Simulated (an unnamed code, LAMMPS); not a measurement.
# Liquid mixture of hexane and H2O at 300 K (232 atoms): cost and accuracy of settings, part 4 of 4

Aim: see how far forces, energy, pressure and gap of liquid mixture of hexane and H2O at 300 K (232 atoms) move when the settings change, and what each change costs. A setting counts as converged where the r.m.s. difference of forces stays under 1 % of the r.m.s. force.

unnamed code; Kohn-Sham DFT, PBE+D4, PAW (set soft_2), plane waves.

The cell: 66 C, 162 H and 4 O. The network of contacts between molecules at the start is that of the classical potential that made the cell. The density was typed from a rule of thumb and may lie off the real one at this temperature. Only the Γ point is sampled in the main run, in a cell whose shortest periodic width is 14 Å.

So far, gap on the k-mesh (eV): step 13 (what the reference run shows) 5.20.

## (14) Distances and neighbours

These statistics describe the geometry on which the runs were made.

Density 0.676 g/cm³, 10.8 Å³ an atom.

Pair distribution functions g(r), in bins of 0.2 Å:

```
r (Å)  total   H-H    H-C   H-O    C-C   C-O    O-O
 0.90   0.20  0.00   0.00  8.10   0.00  0.00   0.00
 1.10   4.92  0.00  12.16  4.39   0.00  0.00   0.00
 1.30   0.00  0.00   0.00  0.00   0.00  0.00   0.00
 1.50   0.87  0.00   0.00  0.00  10.81  0.00   0.00
 1.70   1.07  2.15   0.00  0.97   0.00  0.00   0.00
 1.90   0.35  0.67   0.02  0.46   0.00  0.00   0.00
 2.10   1.73  0.23   4.06  0.00   0.00  0.00   0.00
 2.30   0.93  1.20   0.82  0.28   0.08  0.00   0.00
 2.50   1.30  1.98   0.25  0.00   2.91  0.00   0.00
 2.70   1.00  0.96   1.25  0.21   0.20  0.00  49.15
 2.90   0.90  1.03   0.93  1.08   0.06  0.00   0.00
 3.10   0.83  1.25   0.47  1.11   0.14  0.00   0.00
 3.30   0.65  0.77   0.58  0.72   0.21  0.00  11.60
 3.50   0.76  0.75   0.89  1.14   0.15  0.61   0.00
 3.70   0.73  0.79   0.64  1.24   0.63  0.55   0.00
 3.90   0.85  0.82   0.79  0.91   1.13  1.73   0.00
 4.10   0.92  0.88   1.06  1.01   0.49  0.23  15.40
 4.30   0.98  0.99   0.99  0.83   0.85  1.01   0.00
 4.50   1.04  1.02   1.04  0.77   1.11  1.50   0.00
 4.70   1.12  1.17   1.06  1.10   1.23  0.52   0.00
 4.90   1.05  1.00   1.04  1.23   1.37  0.62   0.00
 5.10   1.03  1.03   0.99  1.18   1.10  1.75   0.00
 5.30   1.10  1.06   1.16  0.71   1.12  0.95   0.00
 5.50   1.01  0.98   0.95  0.91   1.55  0.63   0.00
 5.70   1.06  1.04   1.09  0.94   1.11  1.40   0.00
 5.90   1.04  0.99   1.08  1.14   1.04  0.87   0.00
 6.10   1.06  0.98   1.09  1.25   1.25  1.11   0.00
 6.30   0.98  0.96   1.00  0.85   1.03  1.42   0.00
```

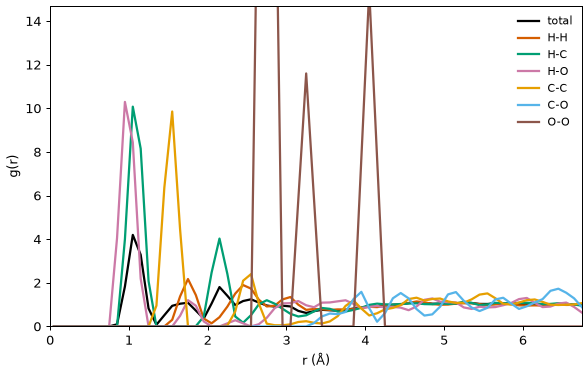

Pair distribution functions, lightly smoothed, with peaks cut at 14.

Bonds by pair of elements; cutoffs follow the first minimum of g(r), held within bounds set by covalent radii, and pairs that aren't listed don't count as bonded:

```csv
pair A-B,cutoff (Å),bonds,mean length (Å),spread (Å),shortest (Å),B about A,A about B
H-C,1.34,154,1.09,0.033,1.01,0.951,2.33
H-O,1.21,8,1,0,1,0.049,2
C-C,1.85,55,1.52,0.028,1.45,1.67,1.67
```

How many atoms have how many bonded neighbours:

```
element  mean    1  2   4
      C     4    0  0  66
      H     1  162  0   0
      O     2    0  4   0
```

With the cutoffs above, all C atoms have 4, all H atoms have 1 and all O atoms have 2 bonded neighbours.

The surroundings of H58, picked at random, nearest first, numbered as they follow in the input and with coordinates relative to it.

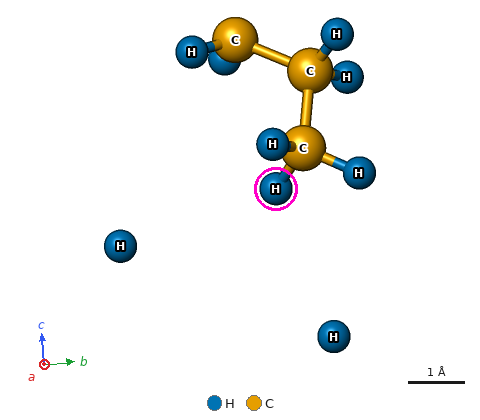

The atoms of the table, within 3.1 Å (arrows a, b, c point along x, y, z); some may hide others; the central atom is ringed.

```
atom      x      y      z  distance (Å)  bonds  Löwdin charge (e)     Fx     Fy  Fz (eV/Å)
 H58   0.00   0.00   0.00          0.00      1               0.18  -0.23  -0.36       0.24
 C46   0.63   0.52   0.73          1.10      4              -0.46  -0.21   1.07      -0.48
 H60   0.81   1.50   0.23          1.72      1               0.18   0.43  -0.47       0.30
 H59   1.53  -0.04   0.89          1.77      1               0.19   0.79  -0.29      -0.31
 C45  -0.03   0.75   2.08          2.22      4              -0.27  -0.35  -1.85      -1.26
 H57  -0.81   1.43   1.88          2.50      1               0.19  -1.45   1.09       0.10
 C44  -0.61  -0.55   2.70          2.82      4              -0.26  -1.61   2.67       0.45
 H54   0.07  -1.35   2.57          2.90      1               0.18   0.33  -0.96      -0.33
 H55  -1.67  -0.74   2.31          2.94      1               0.16   1.33  -0.22      -0.14
H231  -0.94   0.89  -2.78          3.07      1               0.40   0.46   0.63      -1.24
 H56   0.64   1.27   2.75          3.09      1               0.18   0.66   0.08       0.61
H112  -0.80  -2.85  -0.89          3.09      1               0.14   0.07  -1.59       0.28
```

The column of bonds counts only the pairs H-C within 1.34 Å, H-O within 1.21 Å, C-C within 1.85 Å; other neighbours, such as metal atoms beside each other in a compound, aren't counted, and periodic images can show an atom twice.

## (15) Results

```
free energy per atom                             : -92.4389 eV/atom
pressure                                         : 2.049 GPa
r.m.s. force component                           : 0.8918 eV/Å
gap (highest filled to lowest empty level) : 5.197 eV
wall time of the 9 DFT runs                      : 11 min
```

**Reading.** Tightening the reference moves its forces by 0.64 % with a cutoff of 600 eV and 0.047 % with the k-mesh 2×2×2, within the tolerance. Of the other numerical variants, support functions high (0.73 %) and support functions low (0.73 %) stay within 1 % of the reference; cutoff 300 eV (6.7 %) lies over 1 %. Among the changes of functional, dispersion, potentials or spin set against this reference, functional LDA (no dispersion) moves the forces most, by 198 meV/Å r.m.s. (22 %). At 232 atoms the fastest of the runs at a preset level, support functions low, takes roughly 5.2 times the time of plane waves (whose run also made extra analyses, so the like-for-like ratio is larger), in 10 SCF cycles against 9. Differences between support functions and plane waves include what basis error the plane-wave run still has.

In the run with charge +1 (smearing 0.025 eV, spin polarised): the moment of 0.59 μB falls short of a whole electron because smearing spreads the odd electron over both spins. In the reference run: filled and empty levels are parted by 5.20 eV (at Γ alone); a semilocal functional tends to put such gaps too low. In a disordered cell it changes from sample to sample and from frame to frame. With the cutoffs above, all C atoms have 4, all H atoms have 1 and all O atoms have 2 bonded neighbours.

What to keep in mind: In the spin-polarised runs the search for a state of lower energy was switched off. The force components of 0.89 eV/Å r.m.s. hold both thermal displacement and the mismatch between the potential that made the cell and DFT, above all in bond lengths inside molecules. The pressure of 2.0 GPa is that of one thermal frame, in which the classical model's bond lengths enter as well as the volume, without the kinetic term and with the strain of bonds inside molecules. Charged cells carry a uniform neutralising background, with no correction for images.

Measured cost of this study's runs, whether or not they are used above (H81C33O2, 232 atoms), on shared hosts:

| program | run | level | charge | k-mesh | cutoff | hardware | wall time |
| --- | --- | --- | --- | --- | --- | --- | --- |
| unnamed code | SCF and DOS | PBE+D4 | 0 | 1×1×1 | 420 eV | 8 threads of Intel Xeon Platinum 8488C (Sapphire Rapids) | 18 s |
| unnamed code | SCF and DOS | PBE+D4, spin-polarised | +1 | 1×1×1 | 420 eV | 8 threads of Intel Xeon Platinum 8488C (Sapphire Rapids) | 95 s |
| unnamed code | SCF and DOS | r2SCAN+D4 | 0 | 1×1×1 | 500 eV | 8 threads of Intel Xeon Platinum 8488C (Sapphire Rapids) | 40 s |
| unnamed code | SCF and DOS | LDA | 0 | 1×1×1 | 420 eV | 8 threads of Intel Xeon Platinum 8488C (Sapphire Rapids) | 15 s |
| unnamed code | SCF and DOS | PBE+D4 | 0 | 2×2×2 | 420 eV | 8 threads of Intel Xeon Platinum 8488C (Sapphire Rapids) | 2.4 min |
| unnamed code | SCF and DOS (altered settings) | PBE+D4 | 0 | 1×1×1 | 300 eV | 8 threads of Intel Xeon Platinum 8488C (Sapphire Rapids) | 12 s |
| unnamed code | SCF and DOS | PBE+D4, low-accuracy support functions | 0 | 1×1×1 | 420 eV | 8 threads of Intel Xeon Platinum 8488C (Sapphire Rapids) | 94 s |
| unnamed code | SCF and DOS | PBE+D4, high-accuracy support functions | 0 | 1×1×1 | 631 eV | 8 threads of Intel Xeon Platinum 8488C (Sapphire Rapids) | 3.9 min |
| unnamed code | SCF and DOS | PBE+D4 | 0 | 1×1×1 | 600 eV | 8 threads of Intel Xeon Platinum 8488C (Sapphire Rapids) | 25 s |

[Logs are printed without paths, hosts, clocks, repeated set-up lines and the standing remarks that a program may print on its own settings, such as how far it seeks lower states.]

[Hosts, paths, dates, database ids (printed as entryN), source tags and the programs' standing remarks are cut or masked in the printed files.]
